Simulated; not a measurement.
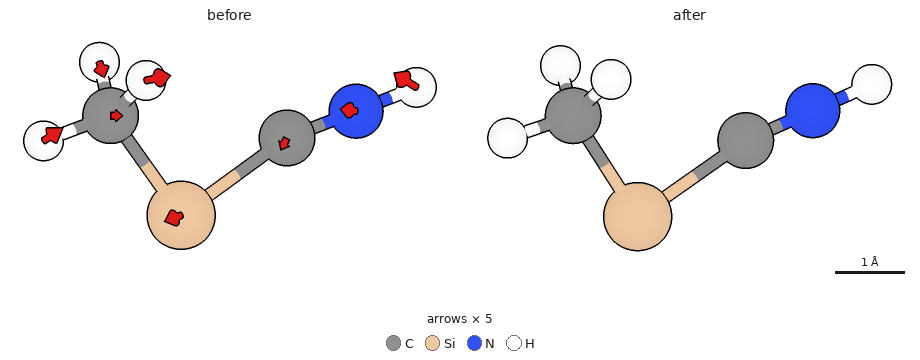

The structure of C₂H₄NSi (charge +1) before (left) and after (right) a relaxation, at one scale. The red arrows give the displacements, 5 times their true length.

The picture is a ball-and-stick view, seen from a free direction.



The calculation used RKS PBE0-D4/def2-TZVP. Set-up: force threshold 0.005 eV/Å; at most 200 steps.

> Summarise the run.

The largest move after the best rigid fit is that of an H atom, 0.11 Å. Largest moves by element: H 0.11 Å, Si 0.07 Å, N 0.06 Å, C 0.04 Å. Some distances before and after: C–N 1.169 → 1.146 Å, C–Si 1.880 → 1.859 Å, C–H 1.117 → 1.098 Å, H–N 1.023 → 1.008 Å. Bond angles that change, for instance: Si–C–N 165.5° → 168.9°. Over 10 geometry steps the energy falls by 1.35 kcal/mol. Largest force component: 2.3 eV/Å at the start, 0.0042 eV/Å at the end.

Timing: the PBE0-D4/def2-TZVP run behind this (8 atoms in its input) took 28 s on 2 threads of AMD EPYC 7R43. The host was shared, so the time is rough. The program was a development build.
